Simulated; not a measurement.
**C₂H₅NSi: molecular dynamics (part 1 of 3)**

System: C₂H₅NSi.
Method: UKS PBE-D4/def2-SVP.

It belongs to a series of runs on one base structure; here: dynamics from the highest image of the converged band. Figures and captions count atoms from 1; the log counts them from 0 in places.

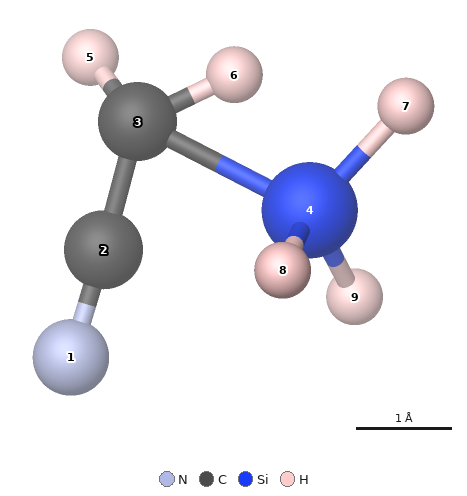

The input geometry (ball-and-stick view, seen at a tilt; atoms are numbered from 1 in the order of the input). Bond lengths as drawn: C–C 1.41 Å, C–H 1.11 to 1.14 Å, C–N 1.19 Å, C–Si 2.10 Å and H–Si 1.49 to 1.51 Å.

Input file
```yaml
crystal:
  periodic: [false, false, false]
  atoms:
    - { symbol: "N", position_ang: [2.17084, -0.967716, 0.018332] }
    - { symbol: C, position_ang: [1.366732, -0.156793, -0.314785] }
    - { symbol: C, position_ang: [0.416454, 0.764753, -0.793709] }
    - { symbol: Si, position_ang: [-0.787174, -0.451748, 0.428226] }
    - { symbol: H, position_ang: [0.797374, 1.795955, -0.934376] }
    - { symbol: H, position_ang: [-0.594157, 1.067281, -0.363617] }
    - { symbol: H, position_ang: [-2.170247, 0.156006, 0.415246] }
    - { symbol: H, position_ang: [-0.81513, -1.743607, -0.313727] }
    - { symbol: H, position_ang: [-0.29619, -0.51033, 1.841308] }
magnetization:
  spin_polarized: true
basis:
  gaussian: { orbitals: def2-SVP }
hamiltonian:
  xc: pbe
  dispersion: d4
md:
  timestep: 0.5
  n_steps: 200
  ensemble: nve
  temperature: 300.0
  initial_velocities: maxwell_boltzmann
  seed: 4527
```

Machine: 2 threads of AMD EPYC (Zen 5), 16 GiB of memory available, shared host.

Run as:
```bash
dft run input.yaml --threads 2 --pin off --max-ram 3072MiB --backend cpu --events-out ev --progress --plain --runs-dir out
```

What the program printed
```
Engine: dft, x86_64-unknown-linux-gnu
Functional definition: PBE
  parameter kappa = 0.804
  parameter beta = 0.06672455060314922
  exchange = pbe_x(kappa = kappa, mu = beta*pi^2/3)
  correlation = pbe_c(beta = beta)
974 factors; their error is unknown
mean field evaluation 1: about -11497.5830 eV, gradient 3.7e1 eV
mean field evaluation 2: about -11458.0339 eV, gradient 7.9e1 eV
mean field evaluation 4: about -11503.4816 eV, gradient 1.7e1 eV
mean field evaluation 8: about -11504.8328 eV, gradient 1.1e-1 eV
mean field evaluation 16: about -11504.7732 eV, gradient 2.0e-4 eV
mean field -11504.77321700 eV, -422.7926175094 hartree, gradient 5.1e-5 eV, S^2 0.000000; 0 other end points of the search recorded, 0 dependent functions left out
the calculation of the forces begins
reference -11504.77324779 eV, -422.7926186408 hartree; 19, 19 occupied and 66, 66 virtual orbitals, 974 factors
md step     0: t =     0.00 fs  T =   300.0 K  F+E_penalty+E_count = -11504.94289523 eV  E_kin = 0.271446 eV  conserved = -11504.67144923 eV  (31 SCF iters)
these checks for a lower state are left out or cut short: starts, cluster_reference, orbital_swaps, neighbouring_geometries, increment
974 factors; their error is unknown
mean field -11504.77105087 eV, -422.7925379057 hartree, gradient 1.6e-5 eV, S^2 0.000000; 0 other end points of the search recorded, 0 dependent functions left out
the calculation of the forces begins
reference -11504.77108166 eV, -422.7925390369 hartree; 19, 19 occupied and 66, 66 virtual orbitals, 974 factors
md step     1: t =     0.50 fs  T =   297.7 K  F+E_penalty+E_count = -11504.94080511 eV  E_kin = 0.269386 eV  conserved = -11504.67141937 eV  (33 SCF iters)
[... from here on the SCF iterations and repeated set-up lines of each step are left out, up to the last step ...]
md step     2: t =     1.00 fs  T =   290.9 K  F+E_penalty+E_count = -11504.93452346 eV  E_kin = 0.263175 eV  conserved = -11504.67134829 eV  (33 SCF iters)
md step     3: t =     1.50 fs  T =   280.6 K  F+E_penalty+E_count = -11504.92514468 eV  E_kin = 0.253895 eV  conserved = -11504.67125017 eV  (33 SCF iters)
md step     4: t =     2.00 fs  T =   268.6 K  F+E_penalty+E_count = -11504.91418954 eV  E_kin = 0.243044 eV  conserved = -11504.67114529 eV  (33 SCF iters)
md step     5: t =     2.50 fs  T =   256.7 K  F+E_penalty+E_count = -11504.90329056 eV  E_kin = 0.232237 eV  conserved = -11504.67105383 eV  (32 SCF iters)
md step     6: t =     3.00 fs  T =   246.3 K  F+E_penalty+E_count = -11504.89387809 eV  E_kin = 0.222888 eV  conserved = -11504.67099032 eV  (33 SCF iters)
md step     7: t =     3.50 fs  T =   238.7 K  F+E_penalty+E_count = -11504.88695758 eV  E_kin = 0.215999 eV  conserved = -11504.67095898 eV  (32 SCF iters)
md step     8: t =     4.00 fs  T =   234.4 K  F+E_penalty+E_count = -11504.88303918 eV  E_kin = 0.212085 eV  conserved = -11504.67095459 eV  (33 SCF iters)
md step     9: t =     4.50 fs  T =   233.5 K  F+E_penalty+E_count = -11504.88221937 eV  E_kin = 0.211255 eV  conserved = -11504.67096482 eV  (32 SCF iters)
md step    10: t =     5.00 fs  T =   235.8 K  F+E_penalty+E_count = -11504.88437283 eV  E_kin = 0.213398 eV  conserved = -11504.67097447 eV  (33 SCF iters)
md step    11: t =     5.50 fs  T =   241.4 K  F+E_penalty+E_count = -11504.88938866 eV  E_kin = 0.218419 eV  conserved = -11504.67096990 eV  (32 SCF iters)
md step    12: t =     6.00 fs  T =   250.3 K  F+E_penalty+E_count = -11504.89738823 eV  E_kin = 0.226447 eV  conserved = -11504.67094099 eV  (33 SCF iters)
md step    13: t =     6.50 fs  T =   263.0 K  F+E_penalty+E_count = -11504.90888356 eV  E_kin = 0.238000 eV  conserved = -11504.67088333 eV  (33 SCF iters)
md step    14: t =     7.00 fs  T =   280.8 K  F+E_penalty+E_count = -11504.92484790 eV  E_kin = 0.254049 eV  conserved = -11504.67079894 eV  (33 SCF iters)
md step    15: t =     7.50 fs  T =   305.0 K  F+E_penalty+E_count = -11504.94668496 eV  E_kin = 0.275988 eV  conserved = -11504.67069671 eV  (32 SCF iters)
md step    16: t =     8.00 fs  T =   337.6 K  F+E_penalty+E_count = -11504.97609420 eV  E_kin = 0.305502 eV  conserved = -11504.67059199 eV  (31 SCF iters)
md step    17: t =     8.50 fs  T =   380.6 K  F+E_penalty+E_count = -11505.01484607 eV  E_kin = 0.344345 eV  conserved = -11504.67050144 eV  (31 SCF iters)
md step    18: t =     9.00 fs  T =   435.5 K  F+E_penalty+E_count = -11505.06452126 eV  E_kin = 0.394077 eV  conserved = -11504.67044394 eV  (31 SCF iters)
md step    19: t =     9.50 fs  T =   503.8 K  F+E_penalty+E_count = -11505.12626102 eV  E_kin = 0.455831 eV  conserved = -11504.67043016 eV  (32 SCF iters, 3 dispersion substeps)
md step    20: t =    10.00 fs  T =   585.9 K  F+E_penalty+E_count = -11505.20061527 eV  E_kin = 0.530152 eV  conserved = -11504.67046359 eV  (32 SCF iters, 3 dispersion substeps)
md step    21: t =    10.50 fs  T =   681.9 K  F+E_penalty+E_count = -11505.28751082 eV  E_kin = 0.616971 eV  conserved = -11504.67054008 eV  (32 SCF iters, 3 dispersion substeps)
md step    22: t =    11.00 fs  T =   791.0 K  F+E_penalty+E_count = -11505.38633186 eV  E_kin = 0.715680 eV  conserved = -11504.67065139 eV  (32 SCF iters, 3 dispersion substeps)
md step    23: t =    11.50 fs  T =   912.1 K  F+E_penalty+E_count = -11505.49605394 eV  E_kin = 0.825263 eV  conserved = -11504.67079067 eV  (32 SCF iters, 3 dispersion substeps)
md step    24: t =    12.00 fs  T =  1043.7 K  F+E_penalty+E_count = -11505.61535397 eV  E_kin = 0.944399 eV  conserved = -11504.67095535 eV  (31 SCF iters, 3 dispersion substeps)
md step    25: t =    12.50 fs  T =  1184.2 K  F+E_penalty+E_count = -11505.74264719 eV  E_kin = 1.071499 eV  conserved = -11504.67114846 eV  (31 SCF iters, 3 dispersion substeps)
md step    26: t =    13.00 fs  T =  1331.4 K  F+E_penalty+E_count = -11505.87604732 eV  E_kin = 1.204673 eV  conserved = -11504.67137428 eV  (32 SCF iters, 3 dispersion substeps)
md step    27: t =    13.50 fs  T =  1482.8 K  F+E_penalty+E_count = -11506.01330596 eV  E_kin = 1.341673 eV  conserved = -11504.67163303 eV  (31 SCF iters, 3 dispersion substeps)
md step    28: t =    14.00 fs  T =  1635.6 K  F+E_penalty+E_count = -11506.15180812 eV  E_kin = 1.479891 eV  conserved = -11504.67191702 eV  (31 SCF iters, 3 dispersion substeps)
md step    29: t =    14.50 fs  T =  1786.5 K  F+E_penalty+E_count = -11506.28868081 eV  E_kin = 1.616471 eV  conserved = -11504.67221029 eV  (31 SCF iters, 3 dispersion substeps)
md step    30: t =    15.00 fs  T =  1932.5 K  F+E_penalty+E_count = -11506.42101659 eV  E_kin = 1.748525 eV  conserved = -11504.67249148 eV  (31 SCF iters, 3 dispersion substeps)
md step    31: t =    15.50 fs  T =  2070.5 K  F+E_penalty+E_count = -11506.54615916 eV  E_kin = 1.873417 eV  conserved = -11504.67274224 eV  (31 SCF iters, 3 dispersion substeps)
md step    32: t =    16.00 fs  T =  2198.2 K  F+E_penalty+E_count = -11506.66195352 eV  E_kin = 1.989005 eV  conserved = -11504.67294895 eV  (31 SCF iters, 3 dispersion substeps)
md step    33: t =    16.50 fs  T =  2314.0 K  F+E_penalty+E_count = -11506.76689867 eV  E_kin = 2.093793 eV  conserved = -11504.67310582 eV  (32 SCF iters, 3 dispersion substeps)
md step    34: t =    17.00 fs  T =  2417.0 K  F+E_penalty+E_count = -11506.86016703 eV  E_kin = 2.186950 eV  conserved = -11504.67321736 eV  (32 SCF iters, 3 dispersion substeps)
md step    35: t =    17.50 fs  T =  2506.8 K  F+E_penalty+E_count = -11506.94148581 eV  E_kin = 2.268191 eV  conserved = -11504.67329458 eV  (32 SCF iters, 3 dispersion substeps)
md step    36: t =    18.00 fs  T =  2583.5 K  F+E_penalty+E_count = -11507.01092587 eV  E_kin = 2.337575 eV  conserved = -11504.67335066 eV  (32 SCF iters, 3 dispersion substeps)
md step    37: t =    18.50 fs  T =  2647.2 K  F+E_penalty+E_count = -11507.06866053 eV  E_kin = 2.395263 eV  conserved = -11504.67339721 eV  (32 SCF iters, 3 dispersion substeps)
md step    38: t =    19.00 fs  T =  2698.1 K  F+E_penalty+E_count = -11507.11475787 eV  E_kin = 2.441317 eV  conserved = -11504.67344108 eV  (32 SCF iters, 3 dispersion substeps)
md step    39: t =    19.50 fs  T =  2736.0 K  F+E_penalty+E_count = -11507.14905498 eV  E_kin = 2.475572 eV  conserved = -11504.67348333 eV  (32 SCF iters, 3 dispersion substeps)
md step    40: t =    20.00 fs  T =  2760.3 K  F+E_penalty+E_count = -11507.17113421 eV  E_kin = 2.497615 eV  conserved = -11504.67351957 eV  (30 SCF iters, 3 dispersion substeps)
md step    41: t =    20.50 fs  T =  2770.6 K  F+E_penalty+E_count = -11507.18040319 eV  E_kin = 2.506863 eV  conserved = -11504.67354005 eV  (32 SCF iters, 3 dispersion substeps)
md step    42: t =    21.00 fs  T =  2766.0 K  F+E_penalty+E_count = -11507.17625903 eV  E_kin = 2.502725 eV  conserved = -11504.67353357 eV  (32 SCF iters, 3 dispersion substeps)
md step    43: t =    21.50 fs  T =  2746.2 K  F+E_penalty+E_count = -11507.15828429 eV  E_kin = 2.484793 eV  conserved = -11504.67349127 eV  (32 SCF iters, 3 dispersion substeps)
md step    44: t =    22.00 fs  T =  2711.1 K  F+E_penalty+E_count = -11507.12642969 eV  E_kin = 2.453022 eV  conserved = -11504.67340810 eV  (32 SCF iters, 3 dispersion substeps)
md step    45: t =    22.50 fs  T =  2661.2 K  F+E_penalty+E_count = -11507.08114861 eV  E_kin = 2.407864 eV  conserved = -11504.67328425 eV  (32 SCF iters, 3 dispersion substeps)
md step    46: t =    23.00 fs  T =  2597.6 K  F+E_penalty+E_count = -11507.02346324 eV  E_kin = 2.350341 eV  conserved = -11504.67312209 eV  (32 SCF iters, 3 dispersion substeps)
md step    47: t =    23.50 fs  T =  2522.1 K  F+E_penalty+E_count = -11506.95497951 eV  E_kin = 2.282051 eV  conserved = -11504.67292815 eV  (32 SCF iters, 3 dispersion substeps)
md step    48: t =    24.00 fs  T =  2437.1 K  F+E_penalty+E_count = -11506.87785254 eV  E_kin = 2.205143 eV  conserved = -11504.67270993 eV  (32 SCF iters, 3 dispersion substeps)
md step    49: t =    24.50 fs  T =  2345.5 K  F+E_penalty+E_count = -11506.79472752 eV  E_kin = 2.122255 eV  conserved = -11504.67247267 eV  (32 SCF iters, 3 dispersion substeps)
md step    50: t =    25.00 fs  T =  2250.7 K  F+E_penalty+E_count = -11506.70867709 eV  E_kin = 2.036453 eV  conserved = -11504.67222402 eV  (32 SCF iters, 3 dispersion substeps)
md step    51: t =    25.50 fs  T =  2156.4 K  F+E_penalty+E_count = -11506.62310746 eV  E_kin = 1.951134 eV  conserved = -11504.67197345 eV  (32 SCF iters, 3 dispersion substeps)
md step    52: t =    26.00 fs  T =  2066.6 K  F+E_penalty+E_count = -11506.54161106 eV  E_kin = 1.869877 eV  conserved = -11504.67173436 eV  (32 SCF iters, 3 dispersion substeps)
md step    53: t =    26.50 fs  T =  1985.2 K  F+E_penalty+E_count = -11506.46774677 eV  E_kin = 1.796223 eV  conserved = -11504.67152402 eV  (32 SCF iters, 3 dispersion substeps)
md step    54: t =    27.00 fs  T =  1915.7 K  F+E_penalty+E_count = -11506.40476268 eV  E_kin = 1.733405 eV  conserved = -11504.67135796 eV  (32 SCF iters, 3 dispersion substeps)
md step    55: t =    27.50 fs  T =  1861.2 K  F+E_penalty+E_count = -11506.35531472 eV  E_kin = 1.684064 eV  conserved = -11504.67125098 eV  (32 SCF iters, 3 dispersion substeps)
md step    56: t =    28.00 fs  T =  1823.6 K  F+E_penalty+E_count = -11506.32121571 eV  E_kin = 1.650005 eV  conserved = -11504.67121103 eV  (32 SCF iters, 3 dispersion substeps)
md step    57: t =    28.50 fs  T =  1803.7 K  F+E_penalty+E_count = -11506.30327098 eV  E_kin = 1.632031 eV  conserved = -11504.67124044 eV  (32 SCF iters, 3 dispersion substeps)
md step    58: t =    29.00 fs  T =  1801.3 K  F+E_penalty+E_count = -11506.30121181 eV  E_kin = 1.629876 eV  conserved = -11504.67133572 eV  (32 SCF iters, 3 dispersion substeps)
md step    59: t =    29.50 fs  T =  1815.0 K  F+E_penalty+E_count = -11506.31372473 eV  E_kin = 1.642235 eV  conserved = -11504.67148936 eV  (30 SCF iters, 3 dispersion substeps)
md step    60: t =    30.00 fs  T =  1842.2 K  F+E_penalty+E_count = -11506.33855763 eV  E_kin = 1.666869 eV  conserved = -11504.67168853 eV  (32 SCF iters, 3 dispersion substeps)
md step    61: t =    30.50 fs  T =  1879.7 K  F+E_penalty+E_count = -11506.37269947 eV  E_kin = 1.700780 eV  conserved = -11504.67191981 eV  (32 SCF iters, 3 dispersion substeps)
md step    62: t =    31.00 fs  T =  1923.5 K  F+E_penalty+E_count = -11506.41259798 eV  E_kin = 1.740432 eV  conserved = -11504.67216631 eV  (32 SCF iters, 3 dispersion substeps)
md step    63: t =    31.50 fs  T =  1969.5 K  F+E_penalty+E_count = -11506.45441018 eV  E_kin = 1.781999 eV  conserved = -11504.67241105 eV  (32 SCF iters, 3 dispersion substeps)
md step    64: t =    32.00 fs  T =  2013.2 K  F+E_penalty+E_count = -11506.49425956 eV  E_kin = 1.821622 eV  conserved = -11504.67263783 eV  (32 SCF iters, 3 dispersion substeps)
md step    65: t =    32.50 fs  T =  2050.9 K  F+E_penalty+E_count = -11506.52848635 eV  E_kin = 1.855655 eV  conserved = -11504.67283180 eV  (32 SCF iters, 3 dispersion substeps)
md step    66: t =    33.00 fs  T =  2078.8 K  F+E_penalty+E_count = -11506.55388105 eV  E_kin = 1.880902 eV  conserved = -11504.67297875 eV  (32 SCF iters, 3 dispersion substeps)
md step    67: t =    33.50 fs  T =  2094.2 K  F+E_penalty+E_count = -11506.56789752 eV  E_kin = 1.894830 eV  conserved = -11504.67306751 eV  (32 SCF iters, 3 dispersion substeps)
md step    68: t =    34.00 fs  T =  2095.2 K  F+E_penalty+E_count = -11506.56883487 eV  E_kin = 1.895746 eV  conserved = -11504.67308929 eV  (32 SCF iters, 3 dispersion substeps)
md step    69: t =    34.50 fs  T =  2081.0 K  F+E_penalty+E_count = -11506.55598332 eV  E_kin = 1.882945 eV  conserved = -11504.67303799 eV  (32 SCF iters, 3 dispersion substeps)
md step    70: t =    35.00 fs  T =  2052.1 K  F+E_penalty+E_count = -11506.52971755 eV  E_kin = 1.856804 eV  conserved = -11504.67291360 eV  (32 SCF iters, 3 dispersion substeps)
md step    71: t =    35.50 fs  T =  2010.1 K  F+E_penalty+E_count = -11506.49150925 eV  E_kin = 1.818787 eV  conserved = -11504.67272241 eV  (32 SCF iters, 3 dispersion substeps)
md step    72: t =    36.00 fs  T =  1957.7 K  F+E_penalty+E_count = -11506.44384075 eV  E_kin = 1.771362 eV  conserved = -11504.67247889 eV  (32 SCF iters, 3 dispersion substeps)
md step    73: t =    36.50 fs  T =  1898.5 K  F+E_penalty+E_count = -11506.38999840 eV  E_kin = 1.717793 eV  conserved = -11504.67220568 eV  (32 SCF iters, 3 dispersion substeps)
md step    74: t =    37.00 fs  T =  1836.6 K  F+E_penalty+E_count = -11506.33374306 eV  E_kin = 1.661810 eV  conserved = -11504.67193283 eV  (32 SCF iters, 3 dispersion substeps)
md step    75: t =    37.50 fs  T =  1776.3 K  F+E_penalty+E_count = -11506.27888139 eV  E_kin = 1.607192 eV  conserved = -11504.67168979 eV  (33 SCF iters, 3 dispersion substeps)
md step    76: t =    38.00 fs  T =  1721.1 K  F+E_penalty+E_count = -11506.22882809 eV  E_kin = 1.557327 eV  conserved = -11504.67150102 eV  (33 SCF iters, 3 dispersion substeps)
md step    77: t =    38.50 fs  T =  1674.2 K  F+E_penalty+E_count = -11506.18625136 eV  E_kin = 1.514871 eV  conserved = -11504.67137988 eV  (33 SCF iters, 3 dispersion substeps)
md step    78: t =    39.00 fs  T =  1637.4 K  F+E_penalty+E_count = -11506.15287778 eV  E_kin = 1.481552 eV  conserved = -11504.67132568 eV  (32 SCF iters, 3 dispersion substeps)
md step    79: t =    39.50 fs  T =  1611.6 K  F+E_penalty+E_count = -11506.12949538 eV  E_kin = 1.458171 eV  conserved = -11504.67132454 eV  (32 SCF iters, 3 dispersion substeps)
md step    80: t =    40.00 fs  T =  1596.8 K  F+E_penalty+E_count = -11506.11614261 eV  E_kin = 1.444787 eV  conserved = -11504.67135521 eV  (33 SCF iters, 3 dispersion substeps)
md step    81: t =    40.50 fs  T =  1592.6 K  F+E_penalty+E_count = -11506.11239493 eV  E_kin = 1.440995 eV  conserved = -11504.67139975 eV  (33 SCF iters, 3 dispersion substeps)
md step    82: t =    41.00 fs  T =  1598.3 K  F+E_penalty+E_count = -11506.11762426 eV  E_kin = 1.446177 eV  conserved = -11504.67144761 eV  (33 SCF iters, 3 dispersion substeps)
md step    83: t =    41.50 fs  T =  1613.2 K  F+E_penalty+E_count = -11506.13115320 eV  E_kin = 1.459655 eV  conserved = -11504.67149865 eV  (33 SCF iters, 3 dispersion substeps)
md step    84: t =    42.00 fs  T =  1636.5 K  F+E_penalty+E_count = -11506.15226608 eV  E_kin = 1.480704 eV  conserved = -11504.67156199 eV  (33 SCF iters, 3 dispersion substeps)
md step    85: t =    42.50 fs  T =  1667.1 K  F+E_penalty+E_count = -11506.18010114 eV  E_kin = 1.508452 eV  conserved = -11504.67164959 eV  (33 SCF iters, 3 dispersion substeps)
md step    86: t =    43.00 fs  T =  1703.9 K  F+E_penalty+E_count = -11506.21350457 eV  E_kin = 1.541735 eV  conserved = -11504.67176930 eV  (33 SCF iters, 3 dispersion substeps)
md step    87: t =    43.50 fs  T =  1745.1 K  F+E_penalty+E_count = -11506.25094819 eV  E_kin = 1.579027 eV  conserved = -11504.67192086 eV  (33 SCF iters, 3 dispersion substeps)
md step    88: t =    44.00 fs  T =  1788.7 K  F+E_penalty+E_count = -11506.29058429 eV  E_kin = 1.618494 eV  conserved = -11504.67209029 eV  (33 SCF iters, 3 dispersion substeps)
md step    89: t =    44.50 fs  T =  1832.6 K  F+E_penalty+E_count = -11506.33047139 eV  E_kin = 1.658217 eV  conserved = -11504.67225461 eV  (33 SCF iters, 3 dispersion substeps)
md step    90: t =    45.00 fs  T =  1875.0 K  F+E_penalty+E_count = -11506.36891520 eV  E_kin = 1.696527 eV  conserved = -11504.67238827 eV  (33 SCF iters, 3 dispersion substeps)
md step    91: t =    45.50 fs  T =  1914.6 K  F+E_penalty+E_count = -11506.40482944 eV  E_kin = 1.732361 eV  conserved = -11504.67246846 eV  (33 SCF iters, 3 dispersion substeps)
md step    92: t =    46.00 fs  T =  1951.3 K  F+E_penalty+E_count = -11506.43802481 eV  E_kin = 1.765541 eV  conserved = -11504.67248426 eV  (33 SCF iters, 3 dispersion substeps)
md step    93: t =    46.50 fs  T =  1985.9 K  F+E_penalty+E_count = -11506.46933570 eV  E_kin = 1.796900 eV  conserved = -11504.67243619 eV  (33 SCF iters, 3 dispersion substeps)
md step    94: t =    47.00 fs  T =  2020.5 K  F+E_penalty+E_count = -11506.50053327 eV  E_kin = 1.828189 eV  conserved = -11504.67234406 eV  (33 SCF iters, 3 dispersion substeps)
md step    95: t =    47.50 fs  T =  2057.5 K  F+E_penalty+E_count = -11506.53395606 eV  E_kin = 1.861709 eV  conserved = -11504.67224657 eV  (33 SCF iters, 3 dispersion substeps)
md step    96: t =    48.00 fs  T =  2099.5 K  F+E_penalty+E_count = -11506.57185576 eV  E_kin = 1.899657 eV  conserved = -11504.67219886 eV  (33 SCF iters, 3 dispersion substeps)
md step    97: t =    48.50 fs  T =  2147.7 K  F+E_penalty+E_count = -11506.61552549 eV  E_kin = 1.943269 eV  conserved = -11504.67225665 eV  (33 SCF iters, 3 dispersion substeps)
md step    98: t =    49.00 fs  T =  2201.5 K  F+E_penalty+E_count = -11506.66445466 eV  E_kin = 1.992001 eV  conserved = -11504.67245380 eV  (33 SCF iters, 3 dispersion substeps)
md step    99: t =    49.50 fs  T =  2258.0 K  F+E_penalty+E_count = -11506.71585026 eV  E_kin = 2.043066 eV  conserved = -11504.67278426 eV  (33 SCF iters, 3 dispersion substeps)
md step   100: t =    50.00 fs  T =  2311.6 K  F+E_penalty+E_count = -11506.76478972 eV  E_kin = 2.091594 eV  conserved = -11504.67319553 eV  (33 SCF iters, 3 dispersion substeps)
md step   101: t =    50.50 fs  T =  2355.6 K  F+E_penalty+E_count = -11506.80504315 eV  E_kin = 2.131431 eV  conserved = -11504.67361252 eV  (33 SCF iters, 3 dispersion substeps)
md step   102: t =    51.00 fs  T =  2383.1 K  F+E_penalty+E_count = -11506.83025962 eV  E_kin = 2.156299 eV  conserved = -11504.67396020 eV  (33 SCF iters, 3 dispersion substeps)
```

The PBE-D4/def2-SVP dynamics run behind this (9 atoms in its input) took 2.1 min of wall time on 2 threads of AMD EPYC 9R45 (Zen 5). The machine was shared with other jobs. The program was a development build.
